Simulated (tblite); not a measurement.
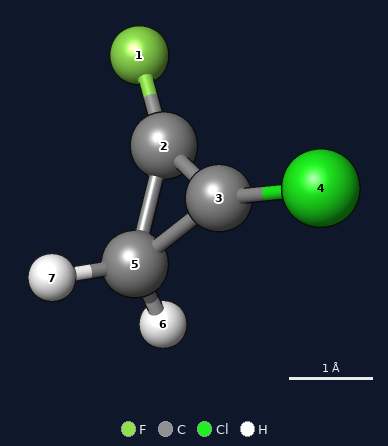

The starting structure (ball-and-stick view, seen at a tilt; atoms are numbered from 1 in the order of the input). Bond lengths as drawn: C–C 1.34 to 1.50 Å, C–Cl 1.74 Å, C–F 1.36 Å and C–H 1.08 to 1.13 Å.

# Geometry relaxation, with input and output: C₃H₂ClF

C₃H₂ClF, computed with GFN2-xTB geometry optimisation, gas phase (tblite 0.8.0).

It belongs to a series of runs on one base structure; here: constitutional isomer.

**The input**
```
{"job": {"kind": "relax", "xc": "GFN2-xTB", "basis": "xTB"}, "charge": 0, "multiplicity": 1}
F     -0.514500     2.133800    -0.182700
C     -0.110000     0.841600    -0.078800
C      0.829600    -0.114600     0.018100
Cl     2.536900    -0.467600     0.041400
C     -0.586900    -0.572100     0.058500
H     -1.040900    -1.030900    -0.867200
H     -1.110800    -0.785400     0.983600
```

The first line tells a small driver script what to run in tblite; the rest is the geometry in Å.

Command:
```bash
OMP_NUM_THREADS=1 python <driver script> task.json out
```

**Log**
```
step      E/eV     max force
  0    -451.89280    2.512
  1    -452.06904    1.283
  2    -452.12044    1.294
  3    -452.14419    0.427
  4    -452.15007    0.296
  5    -452.15878    0.320
  6    -452.16612    0.381
  7    -452.17100    0.269
  8    -452.17384    0.137
  9    -452.17506    0.132
 10    -452.17571    0.090
 11    -452.17612    0.061
 12    -452.17640    0.044
 13    -452.17656    0.052
 14    -452.17665    0.037
 15    -452.17672    0.023
 16    -452.17679    0.024
 17    -452.17684    0.027
 18    -452.17688    0.023
 19    -452.17690    0.013
 20    -452.17691    0.010
 21    -452.17691    0.006
```

**Trajectory as extended XYZ (Å, eV, eV/Å), 22 frames, from step=0 to step=21**
```
7
Properties=species:S:1:pos:R:3:forces:R:3 step=0 energy=-451.89280
F    -0.5145    2.1338   -0.1827    0.5820  -1.5460   0.0810
C    -0.1100    0.8416   -0.0788    1.8180  -0.5330   0.0040
C     0.8296   -0.1146    0.0181    0.0450   2.5090  -0.1200
Cl    2.5369   -0.4676    0.0414   -1.4900   0.1190   0.0260
C    -0.5869   -0.5721    0.0585   -1.5570  -0.1460  -1.0640
H    -1.0409   -1.0309   -0.8672    0.4090   0.1570   1.0860
H    -1.1108   -0.7854    0.9836    0.1920  -0.5610  -0.0130
7
Properties=species:S:1:pos:R:3:forces:R:3 step=1 energy=-452.06904
F    -0.5061    2.1117   -0.1816    0.5380  -1.1630   0.0580
C    -0.0841    0.8340   -0.0787   -0.4070   0.8890  -0.1790
C     0.8302   -0.0787    0.0163    0.9340   0.1110   0.0550
Cl    2.5156   -0.4659    0.0418   -1.1400   0.1150   0.0320
C    -0.6092   -0.5742    0.0433   -0.1980   0.6020  -0.1400
H    -1.0351   -1.0287   -0.8517    0.0730  -0.1040   0.3250
H    -1.1081   -0.7934    0.9834    0.1990  -0.4500  -0.1510
7
Properties=species:S:1:pos:R:3:forces:R:3 step=2 energy=-452.12044
F    -0.4935    2.0828   -0.1801    0.0130   0.4380  -0.0650
C    -0.0816    0.8470   -0.0819    0.2760  -1.1840  -0.0010
C     0.8471   -0.0634    0.0167   -0.7380   0.3370  -0.0150
Cl    2.4874   -0.4632    0.0425   -0.3430  -0.0480   0.0440
C    -0.6210   -0.5642    0.0352    0.6920   1.0260   0.3780
H    -1.0316   -1.0297   -0.8401   -0.1040  -0.2400  -0.1430
H    -1.1035   -0.8044    0.9807    0.2040  -0.3290  -0.1980
7
Properties=species:S:1:pos:R:3:forces:R:3 step=3 energy=-452.14419
F    -0.4895    2.0796   -0.1805    0.0550   0.3000  -0.0590
C    -0.0793    0.8377   -0.0830   -0.3340   0.2450  -0.1040
C     0.8440   -0.0565    0.0167    0.0850  -0.2740   0.0580
Cl    2.4750   -0.4629    0.0432   -0.1520  -0.0880   0.0460
C    -0.6152   -0.5483    0.0380    0.0810   0.1050   0.1210
H    -1.0320   -1.0331   -0.8389    0.0420  -0.0470   0.0980
H    -1.0996   -0.8116    0.9774    0.2230  -0.2400  -0.1590
7
Properties=species:S:1:pos:R:3:forces:R:3 step=4 energy=-452.15007
F    -0.4884    2.0843   -0.1814    0.0720   0.2040  -0.0530
C    -0.0826    0.8385   -0.0845   -0.0980   0.2330  -0.0760
C     0.8436   -0.0586    0.0175   -0.0960  -0.0150   0.0310
Cl    2.4714   -0.4643    0.0440   -0.0890  -0.1050   0.0450
C    -0.6134   -0.5448    0.0400   -0.0320  -0.0750  -0.0280
H    -1.0314   -1.0342   -0.8372    0.0670  -0.0120   0.1380
H    -1.0958   -0.8161    0.9746    0.1770  -0.2300  -0.0560
7
Properties=species:S:1:pos:R:3:forces:R:3 step=5 energy=-452.15878
F    -0.4841    2.0941   -0.1841    0.0690   0.1170  -0.0470
C    -0.0874    0.8435   -0.0885    0.1120   0.1690  -0.0180
C     0.8392   -0.0584    0.0191   -0.2000   0.2490  -0.0140
Cl    2.4619   -0.4688    0.0463   -0.0030  -0.1200   0.0420
C    -0.6116   -0.5398    0.0415   -0.1240  -0.2160  -0.1290
H    -1.0288   -1.0364   -0.8308    0.0520  -0.0130   0.0580
H    -1.0857   -0.8293    0.9694    0.0940  -0.1850   0.1090
7
Properties=species:S:1:pos:R:3:forces:R:3 step=6 energy=-452.16612
F    -0.4781    2.1066   -0.1878    0.0540   0.0500  -0.0400
C    -0.0917    0.8518   -0.0931    0.1500   0.0610   0.0440
C     0.8321   -0.0542    0.0206   -0.1460   0.3480  -0.0550
Cl    2.4508   -0.4757    0.0496    0.0350  -0.1120   0.0370
C    -0.6112   -0.5369    0.0416   -0.1330  -0.1950  -0.1170
H    -1.0254   -1.0395   -0.8238    0.0120  -0.0410  -0.0810
H    -1.0732   -0.8471    0.9659    0.0290  -0.1110   0.2130
7
Properties=species:S:1:pos:R:3:forces:R:3 step=7 energy=-452.17100
F    -0.4725    2.1172   -0.1914    0.0310   0.0170  -0.0340
C    -0.0947    0.8597   -0.0960    0.0470  -0.0170   0.0810
C     0.8263   -0.0470    0.0208   -0.0340   0.2570  -0.0700
Cl    2.4421   -0.4828    0.0528    0.0320  -0.0850   0.0310
C    -0.6122   -0.5362    0.0409   -0.0760  -0.0920  -0.0430
H    -1.0229   -1.0432   -0.8205   -0.0120  -0.0500  -0.1600
H    -1.0627   -0.8628    0.9664    0.0120  -0.0300   0.1950
7
Properties=species:S:1:pos:R:3:forces:R:3 step=8 energy=-452.17384
F    -0.4685    2.1242   -0.1943    0.0120  -0.0040  -0.0270
C    -0.0974    0.8648   -0.0964   -0.0720  -0.0430   0.0880
C     0.8233   -0.0394    0.0198    0.0440   0.0880  -0.0640
Cl    2.4371   -0.4887    0.0553    0.0020  -0.0510   0.0250
C    -0.6138   -0.5369    0.0404   -0.0050   0.0010   0.0090
H    -1.0216   -1.0463   -0.8217   -0.0060  -0.0240  -0.1350
H    -1.0558   -0.8728    0.9698    0.0250   0.0320   0.1040
7
Properties=species:S:1:pos:R:3:forces:R:3 step=9 energy=-452.17506
F    -0.4669    2.1268   -0.1959   -0.0020  -0.0140  -0.0220
C    -0.0997    0.8663   -0.0947   -0.1030  -0.0350   0.0750
C     0.8230   -0.0350    0.0181    0.0460  -0.0140  -0.0500
Cl    2.4359   -0.4919    0.0567   -0.0240  -0.0270   0.0210
C    -0.6148   -0.5379    0.0401    0.0270   0.0300   0.0190
H    -1.0212   -1.0478   -0.8248    0.0120   0.0090  -0.0620
H    -1.0529   -0.8755    0.9733    0.0430   0.0510   0.0200
7
Properties=species:S:1:pos:R:3:forces:R:3 step=10 energy=-452.17571
F    -0.4665    2.1271   -0.1969   -0.0120  -0.0180  -0.0170
C    -0.1021    0.8660   -0.0922   -0.0700  -0.0150   0.0540
C     0.8236   -0.0329    0.0162    0.0150  -0.0470  -0.0370
Cl    2.4355   -0.4937    0.0577   -0.0340  -0.0140   0.0170
C    -0.6150   -0.5384    0.0400    0.0280   0.0190   0.0110
H    -1.0209   -1.0481   -0.8276    0.0240   0.0310  -0.0010
H    -1.0513   -0.8751    0.9758    0.0500   0.0440  -0.0270
7
Properties=species:S:1:pos:R:3:forces:R:3 step=11 energy=-452.17612
F    -0.4665    2.1269   -0.1979   -0.0220  -0.0170  -0.0130
C    -0.1044    0.8653   -0.0895   -0.0130   0.0070   0.0330
C     0.8239   -0.0320    0.0142   -0.0160  -0.0410  -0.0250
Cl    2.4348   -0.4951    0.0586   -0.0310  -0.0090   0.0150
C    -0.6148   -0.5387    0.0399    0.0170  -0.0020  -0.0020
H    -1.0201   -1.0476   -0.8294    0.0230   0.0380   0.0300
H    -1.0494   -0.8739    0.9769    0.0420   0.0250  -0.0370
7
Properties=species:S:1:pos:R:3:forces:R:3 step=12 energy=-452.17640
F    -0.4668    2.1266   -0.1989   -0.0300  -0.0120  -0.0100
C    -0.1062    0.8650   -0.0870    0.0340   0.0200   0.0140
C     0.8235   -0.0317    0.0124   -0.0260  -0.0200  -0.0160
Cl    2.4333   -0.4965    0.0596   -0.0190  -0.0080   0.0120
C    -0.6143   -0.5388    0.0398    0.0050  -0.0130  -0.0100
H    -1.0192   -1.0467   -0.8300    0.0110   0.0300   0.0300
H    -1.0470   -0.8730    0.9771    0.0250   0.0030  -0.0210
7
Properties=species:S:1:pos:R:3:forces:R:3 step=13 energy=-452.17656
F    -0.4674    2.1266   -0.1998   -0.0320  -0.0050  -0.0070
C    -0.1068    0.8653   -0.0854    0.0480   0.0190   0.0020
C     0.8228   -0.0319    0.0110   -0.0140  -0.0030  -0.0090
Cl    2.4318   -0.4977    0.0606   -0.0050  -0.0100   0.0100
C    -0.6139   -0.5388    0.0397   -0.0010  -0.0070  -0.0090
H    -1.0184   -1.0457   -0.8298   -0.0040   0.0160   0.0110
H    -1.0448   -0.8730    0.9768    0.0080  -0.0110   0.0010
7
Properties=species:S:1:pos:R:3:forces:R:3 step=14 energy=-452.17665
F    -0.4682    2.1266   -0.2005   -0.0290  -0.0010  -0.0050
C    -0.1065    0.8660   -0.0845    0.0350   0.0110  -0.0030
C     0.8223   -0.0321    0.0100    0.0040   0.0050  -0.0050
Cl    2.4306   -0.4986    0.0613    0.0060  -0.0120   0.0090
C    -0.6136   -0.5387    0.0395   -0.0020   0.0060  -0.0020
H    -1.0180   -1.0450   -0.8295   -0.0140   0.0060  -0.0060
H    -1.0433   -0.8733    0.9765    0.0000  -0.0150   0.0120
7
Properties=species:S:1:pos:R:3:forces:R:3 step=15 energy=-452.17672
F    -0.4695    2.1265   -0.2011   -0.0220   0.0000  -0.0030
C    -0.1057    0.8667   -0.0839    0.0120   0.0010  -0.0070
C     0.8221   -0.0324    0.0092    0.0180   0.0080  -0.0020
Cl    2.4300   -0.4994    0.0621    0.0140  -0.0130   0.0080
C    -0.6133   -0.5385    0.0395   -0.0010   0.0160   0.0040
H    -1.0180   -1.0442   -0.8294   -0.0180   0.0020  -0.0140
H    -1.0422   -0.8738    0.9766   -0.0030  -0.0140   0.0130
7
Properties=species:S:1:pos:R:3:forces:R:3 step=16 energy=-452.17679
F    -0.4713    2.1263   -0.2017   -0.0120  -0.0020  -0.0010
C    -0.1047    0.8673   -0.0833   -0.0120  -0.0070  -0.0090
C     0.8223   -0.0326    0.0084    0.0230   0.0080   0.0020
Cl    2.4298   -0.5004    0.0629    0.0170  -0.0120   0.0060
C    -0.6131   -0.5381    0.0394    0.0010   0.0180   0.0070
H    -1.0184   -1.0434   -0.8296   -0.0170   0.0040  -0.0100
H    -1.0413   -0.8742    0.9768   -0.0010  -0.0090   0.0060
7
Properties=species:S:1:pos:R:3:forces:R:3 step=17 energy=-452.17684
F    -0.4730    2.1259   -0.2021   -0.0030  -0.0040   0.0000
C    -0.1040    0.8677   -0.0830   -0.0230  -0.0100  -0.0090
C     0.8229   -0.0326    0.0078    0.0180   0.0070   0.0040
Cl    2.4301   -0.5014    0.0636    0.0140  -0.0100   0.0040
C    -0.6130   -0.5376    0.0394    0.0030   0.0110   0.0060
H    -1.0190   -1.0425   -0.8298   -0.0110   0.0080  -0.0010
H    -1.0407   -0.8746    0.9771    0.0030  -0.0030  -0.0040
7
Properties=species:S:1:pos:R:3:forces:R:3 step=18 energy=-452.17688
F    -0.4742    2.1255   -0.2024    0.0020  -0.0050   0.0010
C    -0.1037    0.8677   -0.0830   -0.0200  -0.0080  -0.0080
C     0.8235   -0.0323    0.0074    0.0070   0.0060   0.0050
Cl    2.4307   -0.5023    0.0642    0.0070  -0.0050   0.0030
C    -0.6129   -0.5372    0.0395    0.0040   0.0000   0.0020
H    -1.0197   -1.0417   -0.8300   -0.0060   0.0110   0.0070
H    -1.0403   -0.8748    0.9773    0.0050   0.0010  -0.0090
7
Properties=species:S:1:pos:R:3:forces:R:3 step=19 energy=-452.17690
F    -0.4749    2.1252   -0.2026    0.0030  -0.0030   0.0010
C    -0.1039    0.8675   -0.0832   -0.0080  -0.0040  -0.0060
C     0.8240   -0.0320    0.0073   -0.0020   0.0040   0.0040
Cl    2.4311   -0.5029    0.0646    0.0000  -0.0010   0.0020
C    -0.6128   -0.5369    0.0395    0.0050  -0.0080  -0.0010
H    -1.0202   -1.0410   -0.8300   -0.0030   0.0100   0.0080
H    -1.0399   -0.8751    0.9773    0.0050   0.0030  -0.0070
7
Properties=species:S:1:pos:R:3:forces:R:3 step=20 energy=-452.17691
F    -0.4751    2.1251   -0.2027    0.0020  -0.0020   0.0010
C    -0.1042    0.8674   -0.0834    0.0010   0.0000  -0.0040
C     0.8242   -0.0317    0.0073   -0.0040   0.0020   0.0020
Cl    2.4312   -0.5032    0.0648   -0.0040   0.0010   0.0010
C    -0.6126   -0.5369    0.0396    0.0050  -0.0090  -0.0020
H    -1.0205   -1.0406   -0.8298   -0.0020   0.0060   0.0040
H    -1.0396   -0.8752    0.9771    0.0030   0.0020  -0.0020
7
Properties=species:S:1:pos:R:3:forces:R:3 step=21 energy=-452.17691
F    -0.4751    2.1251   -0.2027    0.0000   0.0000   0.0010
C    -0.1043    0.8674   -0.0836    0.0030   0.0000  -0.0020
C     0.8242   -0.0315    0.0074   -0.0020   0.0000   0.0010
Cl    2.4311   -0.5034    0.0649   -0.0040   0.0020   0.0010
C    -0.6125   -0.5370    0.0396    0.0030  -0.0050  -0.0010
H    -1.0206   -1.0403   -0.8297   -0.0030   0.0020  -0.0010
H    -1.0394   -0.8753    0.9770    0.0020   0.0010   0.0020
```

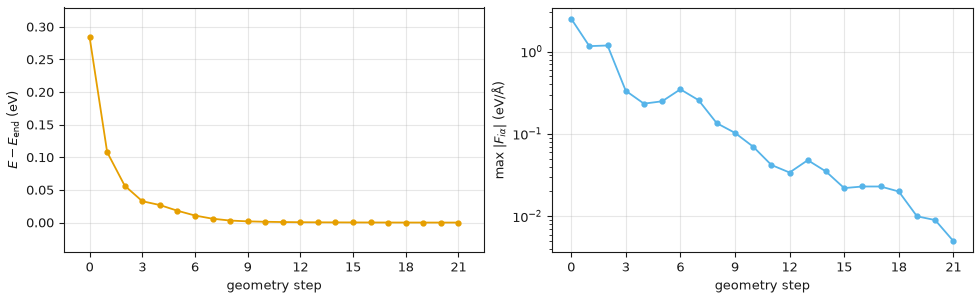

Progress of the relaxation, step by step (steps are counted from 0).

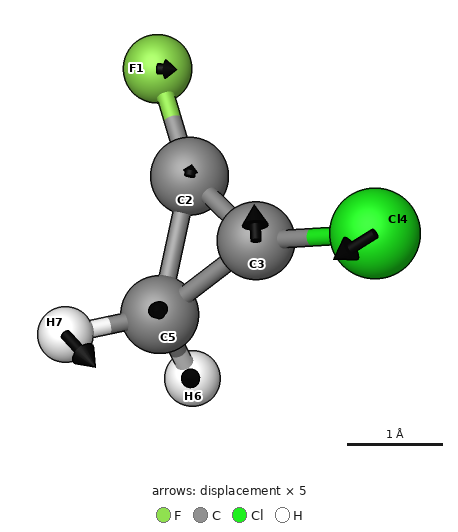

The starting structure with the displacements as black arrows, magnified 5 times (ball-and-stick view, seen at a tilt). The two geometries are laid on each other by the best rigid fit. The energy falls by 0.284 eV in 21 geometry steps. The largest force component goes from 2.5 to 0.005 eV/Å. The largest moves after the best rigid fit, 0.12 Å, are those of Cl4 and H7. By element the largest moves are H 0.12 Å, Cl 0.11 Å, C 0.08 Å, F 0.04 Å. Among the contacts that change: C3–Cl4 1.744 → 1.676 Å, C2–C3 1.344 → 1.296 Å, C5–H6 1.129 → 1.084 Å, F1–C2 1.358 → 1.317 Å. Among the angles that change: Cl4–C3–C5 150.3° → 144.1°, C2–C3–Cl4 146.0° → 152.3°, C2–C5–H7 114.7° → 119.8°. (Atoms are counted from 1 in the order of the input.)

**Key numbers**

| quantity | value |
| --- | --- |
| outcome | converged |
| total energy | −452.1769 eV |
| hardware | 1 CPU thread, shared host |
| peak memory | 0.18 GiB |

Timing: the GFN2-xTB geometry optimisation behind this (7 atoms in its input) took 0.11 s on one thread of Arm Neoverse N1. The machine was shared, so the time is rough.
